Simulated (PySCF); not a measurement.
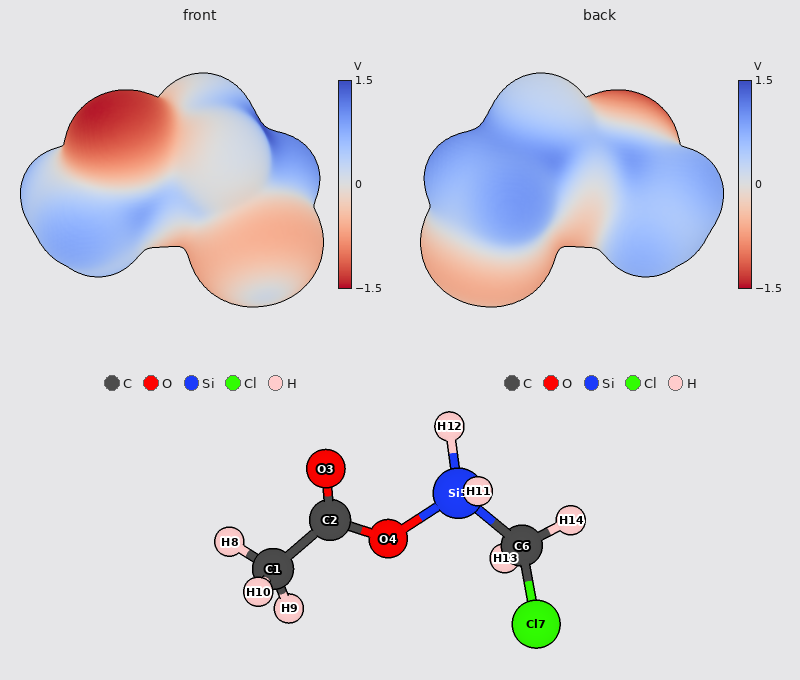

*C3H7ClO2Si. The molecular electrostatic potential painted on the density surface at 0.001 e/bohr³, seen from the front and from behind; the colour scale runs from red (negative) to blue (positive). The bare structure is drawn below in the same view.*

Geometry: GFN2-xTB.

Level of theory: PySCF 2.14.0, CAM-B3LYP/def2-SVPD, SCF density, gas phase.

| atom | x (Å) | y (Å) | z (Å) |
| --- | --- | --- | --- |
| C | 2.5743 | 0.4449 | 0.2097 |
| C | 1.4068 | -0.3010 | 0.7873 |
| O | 1.4695 | -1.1057 | 1.6758 |
| O | 0.2475 | 0.0169 | 0.2125 |
| Si | -1.1764 | -0.6483 | 0.7310 |
| C | -2.4279 | 0.2024 | -0.4265 |
| Cl | -2.5048 | 1.9358 | -0.0196 |
| H | 3.3477 | -0.2630 | -0.0799 |
| H | 2.2622 | 1.0388 | -0.6433 |
| H | 2.9891 | 1.0950 | 0.9778 |
| H | -1.4259 | -0.2746 | 2.1154 |
| H | -1.1661 | -2.0872 | 0.4889 |
| H | -2.1680 | 0.1407 | -1.4803 |
| H | -3.4288 | -0.1952 | -0.2909 |

### Where is the surface potential most negative and most positive?

The most negative region (about −1.4 V) lies over O3, the most positive (about +1.3 V) over Si5. O3 is a likely acceptor of a hydrogen bond.

The TDDFT CAM-B3LYP/def2-SVPD run behind this (14 atoms in its input) needed 56 s of wall time on one thread of Arm Neoverse V2, with a peak memory of 0.96 GiB. The host was shared with other jobs.
